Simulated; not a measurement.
# ZrV3: magnetic order and moments

Aim, for ZrV3: relax the cell, then find which magnetic order is lowest.

Program: an electronic-structure code. Level of theory: DFT PBE, scalar-relativistic, plane waves, PAW for the base; runs at other levels say so in their headings and inputs. These are calculated values, not measurements.

## 1. The system as given

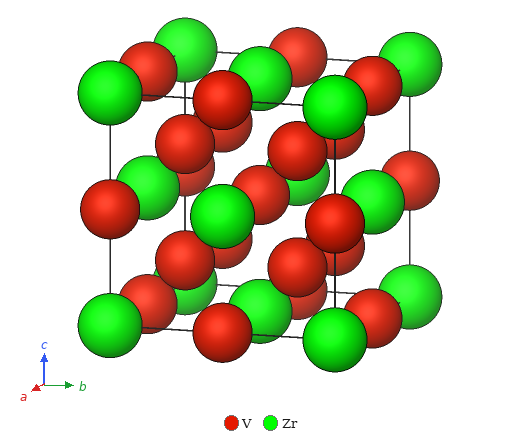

Start, viewed slightly off an axis; vanadium red, zirconium green. Atoms on the faces are drawn again on the opposite ones. The cell drawn here is the conventional one.

Coordinates:

```cif
data_structure
_symmetry_space_group_name_H-M 'Fm-3m'
_symmetry_Int_Tables_number 225
_cell_length_a 6.3736
_cell_length_b 6.3736
_cell_length_c 6.3736
_cell_angle_alpha 90.000
_cell_angle_beta 90.000
_cell_angle_gamma 90.000
_cell_volume 258.91
loop_
_atom_site_label
_atom_site_type_symbol
_atom_site_symmetry_multiplicity
_atom_site_Wyckoff_symbol
_atom_site_fract_x
_atom_site_fract_y
_atom_site_fract_z
_atom_site_occupancy
V1 V 8 c 0.25000 0.75000 0.75000 1
V2 V 4 b 0.50000 0.00000 0.00000 1
Zr1 Zr 4 a 0.00000 0.00000 0.00000 1
```

This is a hypothetical structure, made by putting the elements on a prototype's sites.

## 2. Probe: one point at the start

input.yaml reads:

```yaml
crystal:
  lattice:
    - [0.0, 3.1867920634, 3.1867920634]
    - [3.1867920634, 0.0, 3.1867920634]
    - [3.1867920634, 3.1867920634, 0.0]
  atoms:
    - { symbol: V, position: [0.25, 0.25, 0.25], spin: 2.0 }
    - { symbol: V, position: [0.75, 0.75, 0.75], spin: 2.0 }
    - { symbol: V, position: [0.5, 0.5, 0.5], spin: 2.0 }
    - { symbol: Zr, position: [0.0, 0.0, 0.0] }
basis:
  ecutwfc: 420
kpoints:
  mp_grid: { grid: [6, 6, 6] }
hamiltonian:
  xc: pbe
scf:
  occupations: { method: gaussian, width: 0.1 }
  lower_state_search: "off"
output:
  forces: true
  stress: true
  eigenvalues: true
  populations: true
magnetization:
  spin_polarized: true
```

Command:

```console
$ dft run input.yaml --threads 1 --pin off --max-ram 2560MiB --backend cpu --events-out ev --progress --plain --runs-dir out
```

The program printed, cut to the lines that bear on the results:

```text
Warning: RAYON_NUM_THREADS=1 ignored (pool sized by the plan → 1); use --threads N
[...]
Pseudopotentials: kind: paw
Pseudopotential: V, paw, valence charge 13, recommended cutoff 420 eV (normal), V.paw
Pseudopotential: Zr, paw, valence charge 12, recommended cutoff 420 eV (normal), Zr.paw
Functional definition: PBE
[...]
Crystal: 4 atoms, lattice volume = 64.728 Å³
Basis set: ecut = 420 eV, 1243 PW (Γ), exchange–correlation on 64×64×64 points (8 copies of the dense FFT grid, shifted against one another)
Bands: 35, of which v1, the nominal top of the filled ones, is band 26 counted from 1 (25 counted from 0)
Symmetry: 48 space group operations
Space group: Fm-3m (ITA 225), of the structure as read, at distance tolerance 4.0e-5 Å
Magnetic group: BNS 225.116 (UNI 1618), of the structure as read, at distance tolerance 4.0e-5 Å
k-points: 16 of 216
[...]
WARN: the starting moments were not kept: the SCF closed with an absolute magnetisation of 8.2e-5 μB, where they sum to 6 μB in size (3 sites). That is at most 0.1 of that sum. Measured as dr2_m measures the in/out step, that magnetisation stands 1.1e-9 eV from none, at or under the [...]
Free energy (F): -12920.269052 eV
[...]
E sigma→0 (E₀):  -12920.253043 eV
Entropy (-TS):   -0.032016 eV (-8.004 meV/atom)
Fermi energy:    15.156843 eV
[...]
--- Forces (eV/Å), atoms counted from 1 ---
  atom   1  V      0.00000000    -0.00000000     0.00000000
  atom   2  V      0.00000000     0.00000000     0.00000000
  atom   3  V      0.00000000    -0.00000000     0.00000000
  atom   4  Zr    -0.00000000     0.00000000    -0.00000000
[...]
--- Stress (GPa, compression-positive) ---
       -4.906446       0.000000       0.000000
        0.000000      -4.906446       0.000000
        0.000000       0.000000      -4.906446
  P = ⅓ Tr σ = -4.9064 GPa (-49.064 kbar)
--- Band table (eV; the first three rows and the last of 32) ---
[...]
--- Löwdin populations: 4 sites ---
  site symbol       q [e]    m [muB]
     0      V     12.7500     0.0000
     1      V     12.7500     0.0000
     2      V     12.6705    -0.0000
     3     Zr     12.3499     0.0000
  spilling = 0.009402 (of n_electrons = 51.000000)
```

Wall time 11 s (1 thread of AMD EPYC 7R43 (Zen 3), shared host); peak memory 0.45 GiB.

By site:

| atom | Löwdin electrons |
| --- | --- |
| V1 | 12.75 |
| V2 | 12.75 |
| V3 | 12.67 |
| Zr4 | 12.35 |

The Löwdin counts miss 0.48 of the 51 electrons, which the atomic orbitals do not span, so they are no charges.

The probe gives pressure -4.9 GPa, largest force 0.00 eV/Å, gap on this mesh none (metal). The gap decides the next run's mesh: 12×12×12 points.

## 3. Full relaxation

input.yaml reads:

```yaml
crystal:
  lattice:
    - [0.0, 3.1867920634, 3.1867920634]
    - [3.1867920634, 0.0, 3.1867920634]
    - [3.1867920634, 3.1867920634, 0.0]
  atoms:
    - { symbol: V, position: [0.25, 0.25, 0.25] }
    - { symbol: V, position: [0.75, 0.75, 0.75] }
    - { symbol: V, position: [0.5, 0.5, 0.5] }
    - { symbol: Zr, position: [0.0, 0.0, 0.0] }
basis:
  ecutwfc: 420
kpoints:
  mp_grid: { grid: [12, 12, 12] }
hamiltonian:
  xc: pbe
scf:
  occupations: { method: gaussian, width: 0.1 }
output:
  forces: true
  stress: true
  eigenvalues: true
relax:
  adjacent_minimum: "off"
  f_tol: 0.01
  max_steps: 80
  cell: { stress_tol: 0.05 }
```

Command:

```console
$ dft run input.yaml --threads 1 --pin off --max-ram 2560MiB --backend cpu --events-out ev --progress --plain --runs-dir out
```

The program printed:

```text
Warning: RAYON_NUM_THREADS=1 ignored (pool sized by the plan → 1); use --threads N
Engine: dft, x86_64-unknown-linux-gnu
[... 4 set-up lines as earlier in the session ...]
  parameter kappa = 0.804
  parameter beta = 0.06672455060314922
  exchange = pbe_x(kappa = kappa, mu = beta*pi^2/3)
  correlation = pbe_c(beta = beta)
Crystal: 4 atoms, lattice volume = 64.728 Å³
Basis set: ecut = 420 eV, 1243 PW (Γ), exchange–correlation on 64×64×64 points (8 copies of the dense FFT grid, shifted against one another)
Bands: 31, of which v1, the nominal top of the filled ones, is band 26 counted from 1 (25 counted from 0)
[... 2 set-up lines as earlier in the session ...]
k-points: 72 of 1728
Non-local potential: V, projectors of the file, l = 0: 3, l = 1: 2, l = 2: 3, l = 3: 1
Non-local potential: Zr, projectors of the file, l = 0: 3, l = 1: 2, l = 2: 2, l = 3: 2
PAW form: soft (Blöchl's): semilocal exchange-correlation on the pseudo side does not see the compensation charge
PAW one-centre angular grid: V, 590 points (default); XC on 64 Gauss nodes
PAW one-centre angular grid: Zr, 590 points (default); XC on 64 Gauss nodes
Initial density: superposition of atomic densities (neutral atoms: chi_scale 0, normalization atom), corrected by the library's trained network
Initial wavefunctions: pseudopotential atomic-orbital guess
Functional: x = pbe(κ = 0.804, μ = 0.2195149727645171), c = pbe(β = 0.06672455060314922)
SCF iter   1: F=—  HF=-12920.270680 eV  |F-HF|=—  |Δ(HF+E_count)|=         —  Δρ=1.31e-2  dr2=1.67e-1  ethr=1.77e-3  ⟨swp⟩=4.1  Hψ=7525  notcnv=0
preconditioner: auto → Kerker (q_TF=auto, 2.622 Å⁻¹)  [metal: Δε(μ)=0.012 eV  Ē_g=2.675 eV  σ=0.100 eV  W_gap=0.07  n_scr=14 (ndim 8)  ℏωp=20.1 eV  f_vac=0.000  D(μ)=7.32/eV (n_scr^D=112)]
SCF iter   2: F=—  HF=-12920.263861 eV  |F-HF|=—  |Δ(HF+E_count)|=   6.82e-3  Δρ=4.99e-3  dr2=2.32e-2  ethr=3.28e-4  ⟨swp⟩=1.0  Hψ=2809  notcnv=0
SCF iter   3: F=—  HF=-12920.262760 eV  |F-HF|=—  |Δ(HF+E_count)|=   1.10e-3  Δρ=8.02e-4  dr2=2.62e-4  ethr=4.56e-5  ⟨swp⟩=1.9  Hψ=2397  notcnv=0
SCF iter   4: F=—  HF=-12920.262795 eV  |F-HF|=—  |Δ(HF+E_count)|=   3.53e-5  Δρ=3.33e-4  dr2=4.57e-5  ethr=5.15e-7  ⟨swp⟩=2.0  Hψ=2797  notcnv=0
SCF iter   5: F=—  HF=-12920.262800 eV  |F-HF|=—  |Δ(HF+E_count)|=   5.16e-6  Δρ=1.10e-4  dr2=5.12e-6  ethr=8.97e-8  ⟨swp⟩=2.4  Hψ=3142  notcnv=0
SCF iter   6: F=—  HF=-12920.262800 eV  |F-HF|=—  |Δ(HF+E_count)|=   4.67e-8  Δρ=3.27e-5  dr2=8.23e-7  ethr=1.00e-8  ⟨swp⟩=2.2  Hψ=3084  notcnv=0
SCF iter   7: F=-12920.262800 eV  HF=-12920.262800 eV  |F-HF|=2.92e-8  |Δ(HF+E_count)|=   4.63e-8  Δρ=5.75e-6  dr2=3.51e-8  ethr=1.96e-10  ⟨swp⟩=3.8  Hψ=7758  notcnv=0
the search or the solves at the SCF's close seem to have found levels that the self-consistency loop had missed (the run counts 1). By its estimate they hold under 1e-12 electrons; where the run keeps them, the occupations were computed again with them
SCF 1 converged in 7 iterations: F = -12920.262800 eV  dr2 = 3.51e-8
relax step   1: F+E_penalty+E_count = -12920.26280015 eV  Δ(F+E_penalty+E_count) = +0.000e0 eV  max|allowed force component| = 2.544e-17 eV/Å  Δτ_max = 0.0000 Å  P = -4.880 GPa  Ω = 64.728 Å³  (7 SCF iters, dr2 threshold 1.00e-7 eV, accepted)
Crystal: 4 atoms, lattice volume = 60.313 Å³
Initial density: handed on by an earlier stage of this run
Initial wavefunctions: those handed on with the density
iter 1 solved again at ethr=1.00e-4 eV; its pass at ethr=3.10e-3 eV (dr2=5.12e-2 eV) is discarded
SCF iter   1: F=—  HF=-12920.272165 eV  |F-HF|=—  |Δ(HF+E_count)|=         —  Δρ=7.56e-3  dr2=5.15e-2  ethr=1.00e-4  ⟨swp⟩=1.0  Hψ=11319  notcnv=0
preconditioner: auto → Kerker (q_TF=auto, 2.653 Å⁻¹)  [metal: Δε(μ)=0.017 eV  Ē_g=2.887 eV  σ=0.100 eV  W_gap=0.10  n_scr=14 (ndim 8)  ℏωp=20.8 eV  f_vac=0.000  D(μ)=6.35/eV (n_scr^D=64)]
SCF iter   2: F=—  HF=-12920.267152 eV  |F-HF|=—  |Δ(HF+E_count)|=   5.01e-3  Δρ=2.79e-3  dr2=6.47e-3  ethr=1.00e-4  ⟨swp⟩=2.0  Hψ=2695  notcnv=0
SCF iter   3: F=—  HF=-12920.267172 eV  |F-HF|=—  |Δ(HF+E_count)|=   1.98e-5  Δρ=7.78e-4  dr2=2.37e-4  ethr=1.27e-5  ⟨swp⟩=2.0  Hψ=2540  notcnv=0
SCF iter   4: F=—  HF=-12920.267281 eV  |F-HF|=—  |Δ(HF+E_count)|=   1.09e-4  Δρ=2.50e-4  dr2=2.26e-5  ethr=4.64e-7  ⟨swp⟩=2.0  Hψ=2849  notcnv=0
SCF iter   5: F=—  HF=-12920.267283 eV  |F-HF|=—  |Δ(HF+E_count)|=   1.85e-6  Δρ=3.44e-5  dr2=7.02e-7  ethr=4.44e-8  ⟨swp⟩=2.0  Hψ=2833  notcnv=0
SCF iter   6: F=-12920.267283 eV  HF=-12920.267283 eV  |F-HF|=1.14e-7  |Δ(HF+E_count)|=   1.90e-7  Δρ=1.71e-5  dr2=1.69e-7  ethr=7.84e-10  ⟨swp⟩=5.5  Hψ=8292  notcnv=0
SCF 2 converged in 6 iterations: F = -12920.267283 eV  dr2 = 1.69e-7
relax step   2: F+E_penalty+E_count = -12920.26728263 eV  Δ(F+E_penalty+E_count) = -4.482e-3 eV  max|allowed force component| = 1.249e-16 eV/Å  Δτ_max = 0.0000 Å  P = +5.225 GPa  Ω = 60.313 Å³  energy of the carried Pulay correction = +1.506e-3 eV  (6 SCF iters, dr2 threshold 4.00e-7 eV, accepted)
Crystal: 4 atoms, lattice volume = 62.518 Å³
iter 1 solved again at ethr=2.79e-5 eV; its pass at ethr=3.10e-3 eV (dr2=1.42e-2 eV) is discarded
SCF iter   1: F=—  HF=-12920.301014 eV  |F-HF|=—  |Δ(HF+E_count)|=         —  Δρ=3.93e-3  dr2=1.49e-2  ethr=2.79e-5  ⟨swp⟩=1.0  Hψ=11420  notcnv=0
preconditioner: auto → Kerker (q_TF=auto, 2.637 Å⁻¹)  [metal: Δε(μ)=0.004 eV  Ē_g=2.747 eV  σ=0.100 eV  W_gap=0.02  n_scr=14 (ndim 8)  ℏωp=20.5 eV  f_vac=0.000  D(μ)=6.81/eV (n_scr^D=88)]
SCF iter   2: F=—  HF=-12920.299700 eV  |F-HF|=—  |Δ(HF+E_count)|=   1.31e-3  Δρ=1.45e-3  dr2=1.83e-3  ethr=2.79e-5  ⟨swp⟩=2.0  Hψ=2708  notcnv=0
SCF iter   3: F=—  HF=-12920.299719 eV  |F-HF|=—  |Δ(HF+E_count)|=   1.96e-5  Δρ=4.10e-4  dr2=7.70e-5  ethr=3.59e-6  ⟨swp⟩=1.9  Hψ=2413  notcnv=0
SCF iter   4: F=—  HF=-12920.299748 eV  |F-HF|=—  |Δ(HF+E_count)|=   2.92e-5  Δρ=1.30e-4  dr2=6.23e-6  ethr=1.51e-7  ⟨swp⟩=2.0  Hψ=2838  notcnv=0
iter 5 did not close the SCF: its close was put off for the readings that it lacked (scf_convergence_deferred on its scf_iter line)
SCF iter   5: F=-12920.299749 eV  HF=-12920.299749 eV  |F-HF|=9.67e-8  |Δ(HF+E_count)|=   5.72e-7  Δρ=1.94e-5  dr2=2.46e-7  ethr=1.22e-8  ⟨swp⟩=2.0  Hψ=2833  notcnv=0
SCF iter   6: F=-12920.299749 eV  HF=-12920.299749 eV  |F-HF|=3.77e-8  |Δ(HF+E_count)|=   4.88e-8  Δρ=9.23e-6  dr2=5.28e-8  ethr=4.83e-10  ⟨swp⟩=3.0  Hψ=7383  notcnv=0
the search or the solves at the SCF's close seem to have found levels that the self-consistency loop had missed (the run counts 1). By its estimate they hold under 1e-12 electrons; where the run keeps them, the occupations were computed again with them
SCF 3 converged in 6 iterations: F = -12920.299749 eV  dr2 = 5.28e-8
relax step   3: F+E_penalty+E_count = -12920.29974907 eV  Δ(F+E_penalty+E_count) = -3.247e-2 eV  max|allowed force component| = 1.035e-16 eV/Å  Δτ_max = 0.0000 Å  P = -0.242 GPa  Ω = 62.518 Å³  energy of the carried Pulay correction = +7.410e-4 eV  (6 SCF iters, dr2 threshold 4.00e-7 eV, accepted)
Crystal: 4 atoms, lattice volume = 62.413 Å³
iter 1 solved again at ethr=5.53e-8 eV; its pass at ethr=3.10e-3 eV (dr2=2.82e-5 eV) is discarded
SCF iter   1: F=—  HF=-12920.299865 eV  |F-HF|=—  |Δ(HF+E_count)|=         —  Δρ=1.80e-4  dr2=3.12e-5  ethr=5.53e-8  ⟨swp⟩=2.1  Hψ=10599  notcnv=0
preconditioner: auto → Kerker (q_TF=auto, 2.638 Å⁻¹)  [metal: Δε(μ)=0.004 eV  Ē_g=2.764 eV  σ=0.100 eV  W_gap=0.02  n_scr=14 (ndim 8)  ℏωp=20.5 eV  f_vac=0.000  D(μ)=6.81/eV (n_scr^D=88)]
SCF iter   2: F=—  HF=-12920.299865 eV  |F-HF|=—  |Δ(HF+E_count)|=   2.15e-7  Δρ=6.54e-5  dr2=3.80e-6  ethr=5.53e-8  ⟨swp⟩=2.0  Hψ=2748  notcnv=0
SCF iter   3: F=—  HF=-12920.299865 eV  |F-HF|=—  |Δ(HF+E_count)|=   1.72e-8  Δρ=1.80e-5  dr2=1.48e-7  ethr=7.46e-9  ⟨swp⟩=2.0  Hψ=2458  notcnv=0
iter 4 did not close the SCF: its close was put off for the readings that it lacked (scf_convergence_deferred on its scf_iter line)
SCF iter   4: F=-12920.299865 eV  HF=-12920.299865 eV  |F-HF|=3.51e-9  |Δ(HF+E_count)|=   6.26e-8  Δρ=5.86e-6  dr2=1.25e-8  ethr=2.90e-10  ⟨swp⟩=2.0  Hψ=2847  notcnv=0
iter 5 did not close the SCF: its close was put off for the readings that it lacked (scf_convergence_deferred on its scf_iter line)
SCF iter   5: F=-12920.299865 eV  HF=-12920.299865 eV  |F-HF|=1.56e-10  |Δ(HF+E_count)|=   1.01e-9  Δρ=8.12e-7  dr2=4.26e-10  ethr=2.46e-11  ⟨swp⟩=2.0  Hψ=2838  notcnv=0
SCF iter   6: F=-12920.299865 eV  HF=-12920.299865 eV  |F-HF|=6.37e-11  |Δ(HF+E_count)|=  9.64e-11  Δρ=3.89e-7  dr2=9.48e-11  ethr=1.00e-12  ⟨swp⟩=1.2  Hψ=5489  notcnv=0
SCF 4 converged in 6 iterations: F = -12920.299865 eV  dr2 = 9.48e-11
relax step   4: F+E_penalty+E_count = -12920.29986523 eV  Δ(F+E_penalty+E_count) = -1.162e-4 eV  max|allowed force component| = 8.327e-17 eV/Å  Δτ_max = 0.0000 Å  P = -0.002 GPa  Ω = 62.413 Å³  energy of the carried Pulay correction = +7.769e-4 eV  (6 SCF iters, dr2 threshold 1.47e-7 eV, accepted)
Basis set: ecut = 420 eV, 1243 PW (Γ), exchange–correlation on 60×60×60 points (8 copies of the dense FFT grid, shifted against one another)
Initial wavefunctions: pseudopotential atomic-orbital guess (no wavefunctions were taken with the density)
iter 1 solved again at ethr=1.02e-7 eV; its pass at ethr=3.10e-3 eV (dr2=5.20e-5 eV) is discarded
SCF iter   1: F=—  HF=-12920.299081 eV  |F-HF|=—  |Δ(HF+E_count)|=         —  Δρ=6.38e-5  dr2=2.98e-7  ethr=1.02e-7  ⟨swp⟩=3.0  Hψ=12657  notcnv=0
SCF iter   2: F=—  HF=-12920.299082 eV  |F-HF|=—  |Δ(HF+E_count)|=   1.07e-6  Δρ=3.53e-5  dr2=1.92e-7  ethr=5.83e-10  ⟨swp⟩=2.0  Hψ=4074  notcnv=0
SCF iter   3: F=—  HF=-12920.299082 eV  |F-HF|=—  |Δ(HF+E_count)|=   1.24e-7  Δρ=8.02e-6  dr2=1.55e-8  ethr=3.77e-10  ⟨swp⟩=2.0  Hψ=2861  notcnv=0
SCF iter   4: F=—  HF=-12920.299082 eV  |F-HF|=—  |Δ(HF+E_count)|=   3.28e-9  Δρ=1.91e-6  dr2=2.02e-9  ethr=3.04e-11  ⟨swp⟩=2.1  Hψ=3550  notcnv=0
SCF iter   5: F=—  HF=-12920.299082 eV  |F-HF|=—  |Δ(HF+E_count)|=  5.31e-10  Δρ=4.63e-7  dr2=1.14e-10  ethr=3.96e-12  ⟨swp⟩=2.0  Hψ=2832  notcnv=0
SCF iter   6: F=-12920.299082 eV  HF=-12920.299082 eV  |F-HF|=0.00e0  |Δ(HF+E_count)|=  3.64e-12  Δρ=8.21e-8  dr2=3.38e-12  ethr=1.00e-12  ⟨swp⟩=3.8  Hψ=6523  notcnv=0
SCF 5 converged in 6 iterations: F = -12920.299082 eV  dr2 = 3.38e-12
relax step   5: F+E_penalty+E_count = -12920.29908236 eV  Δ(F+E_penalty+E_count) = +7.829e-4 eV  max|allowed force component| = 9.599e-17 eV/Å  Δτ_max = 0.0000 Å  P = +0.001 GPa  Ω = 62.413 Å³  stress off target by 8.11e-4 GPa  SCF on the basis re-selected at this cell (its energy is not comparable with the rows above)  (6 SCF iters)
basis re-selected at this cell: Δ(F+E_penalty+E_count) = +7.829e-4 eV, ΔP = +0.003 GPa vs the last step (what re-selecting the basis moved, of the pressure what is left beyond the Pulay correction that the steps carried, after the strain that the cell walked since its last selection, with what the two solves' SCF thresholds leave and, on support functions, any second-order correction that the steps lacked; it is no measure of the basis error at this ecutwfc). The dense FFT grid was sized anew with the basis: this SCF ran on 30×30×30 points, the steps before it on 32×32×32, so part of this shift can come from that change (see relax.cell in the input reference). This SCF's stress stands 8.11e-4 GPa from its target on what of the cell is left free (relax.cell.stress_tol is 5.00e-2 GPa) and its largest allowed force component is 9.60e-17 eV/Å (relax.f_tol is 1.00e-2 eV/Å): within both
SCF converged after 6 iterations
Free energy (F): -12920.299082 eV
Harris-Foulkes:  -12920.299082 eV  (|F-HF|=0.00e0)
Internal energy: -12920.265022 eV  (E = F + TS)
E sigma→0 (E₀):  -12920.282052 eV
Entropy (-TS):   -0.034060 eV (-8.515 meV/atom)
Fermi energy:    15.827190 eV
--- Per-component energies (eV) ---
  E_band       = -530.305518
  E_kinetic    = 1342.998256
  E_local      = -3439.029752  (includes V_loc(G=0)·N_el)
  E_nonlocal   = -54.412739
  E_hartree    = 1490.819562
  E_xc         = -553.080523
  E_vxc        = -687.164862  (∫ρ·V_xc dr)
  E_paw        = -6292.739771  (= ΣΔE_a)
  E_vpaw       = -674.336287  (= ΣTr[D̂ρ^β])
  E_aug_tail   = 0.000791  (compensation charges beyond the density's cutoff)
  E_ewald      = -5414.820846
  E_smearing   = -0.034060  (= −TS)
  E_closure    = -0.000000  (closes the sum)
  Σ components = -12920.299082   (vs F -12920.299082, Δ=0.00e0)
--- Forces (eV/Å), atoms counted from 1 ---
  atom   1  V      0.00000000    -0.00000000    -0.00000000
  atom   2  V     -0.00000000     0.00000000     0.00000000
  atom   3  V      0.00000000     0.00000000    -0.00000000
  atom   4  Zr    -0.00000000    -0.00000000     0.00000000
  max |Σ_I F_I| component: 2.31e-17 eV/Å
--- Stress (GPa, compression-positive) ---
        0.000811      -0.000000       0.000000
       -0.000000       0.000811      -0.000000
        0.000000      -0.000000       0.000811
  P = ⅓ Tr σ = 0.0008 GPa (0.008 kbar)
--- Band table (eV; the first three rows and the last of 72) ---
  k-point 0: bands = ["-47.9276", "-47.7971", "-47.7793", "-31.8621", "-21.8257", "-21.8257", "-21.8257", "-21.7193", "-21.7193", "-21.7193", "-21.5351", "-21.5351", "-21.5351", "-10.0305", "-10.0305", "-10.0305", "9.6492", "12.9651", "12.9651", "14.5939", "14.5939", "14.5939", "15.1540", "15.1540", "15.1540", "16.3239", "16.3239", "16.3239", "17.9349", "17.9349", "18.2112"]
  k-point 1: bands = ["-47.9259", "-47.7975", "-47.7806", "-31.8624", "-21.8317", "-21.8300", "-21.8300", "-21.7157", "-21.7157", "-21.7089", "-21.5392", "-21.5346", "-21.5346", "-10.0326", "-10.0304", "-10.0304", "9.7531", "13.0220", "13.0220", "14.4713", "14.5868", "14.5868", "15.1654", "15.1764", "15.1764", "16.2912", "16.2912", "16.4101", "17.9164", "17.9164", "18.2088"]
  k-point 2: bands = ["-47.9211", "-47.7988", "-47.7840", "-31.8632", "-21.8429", "-21.8404", "-21.8404", "-21.7072", "-21.7072", "-21.6844", "-21.5513", "-21.5330", "-21.5330", "-10.0380", "-10.0301", "-10.0301", "10.0559", "13.1875", "13.1875", "14.2589", "14.5843", "14.5843", "15.0629", "15.2178", "15.2178", "16.1871", "16.1871", "16.6553", "17.8767", "17.8767", "18.2008"]
  k-point 71: bands = ["-47.8842", "-47.8097", "-47.8097", "-31.8679", "-21.9226", "-21.8495", "-21.8495", "-21.7428", "-21.6227", "-21.6221", "-21.5551", "-21.5551", "-21.5194", "-10.0445", "-10.0445", "-10.0245", "12.7365", "13.0832", "13.0832", "13.6351", "15.3625", "15.3625", "15.4185", "15.4437", "15.5366", "15.6891", "15.6891", "15.8606", "17.5191", "17.6618", "17.6618"]
--- Relaxed structure (4 steps of the walk, 4 accepted, 1 SCFs on fresh bases) ---
  F+E_penalty+E_count = -12920.29908236 eV   max|allowed force component| = 9.599e-17 eV/Å   (the final SCF, on the basis selected at the relaxed cell)
  cell:  # Å, volume = 62.4130 Å³
    - [3.3438378827919544e-34, 3.1483402342372533, 3.1483402342372533]
    - [3.1483402342372533, 3.2801457599723117e-34, 3.1483402342372533]
    - [3.1483402342372533, 3.1483402342372533, -1.0827665569903128e-34]
  atoms:
    - { symbol: V, position: [0.25, 0.25, 0.25] }
    - { symbol: V, position: [0.75, 0.75, 0.75] }
    - { symbol: V, position: [0.5, 0.5, 0.5] }
    - { symbol: Zr, position: [3.913110976728957e-33, -3.402877975409555e-33, -2.2419483843446052e-33] }
```

Run time: 38 s. Hardware: 1 thread of AMD EPYC 7R43 (Zen 3), shared host; peak memory 0.5 GiB.

Step by step:

```csv
step,E - E(step 1) (eV/cell),largest force component (eV/Å),pressure (GPa),volume (Å³)
1,0.0000,0.0000,-4.88,64.73
2,-0.0045,0.0000,5.22,60.31
3,-0.0369,0.0000,-0.24,62.52
4,-0.0371,0.0000,0.00,62.41
5,-0.0363,0.0000,0.00,62.41
```

Step 1 is the start. Step 5 repeats the geometry before it on a plane-wave basis chosen anew for that cell, so its energy need not be comparable with the rows above.

Lengths and angles in the start's conventional setting:

|  | before | after | change |
| --- | --- | --- | --- |
| a (Å) | 6.374 | 6.297 | -1.2 % |
| b (Å) | 6.374 | 6.297 | -1.2 % |
| c (Å) | 6.374 | 6.297 | -1.2 % |
| volume (Å³/atom) | 16.18 | 15.60 | -3.6 % |
| shortest distance (Å) | 2.760 | 2.727 | -1.2 % |
| space group (0.01 Å) | Fm-3m | Fm-3m | same |

The run keeps the 48 symmetry operations of the start, so it could not have lowered the symmetry.

(Continued in part 2 of 3.)
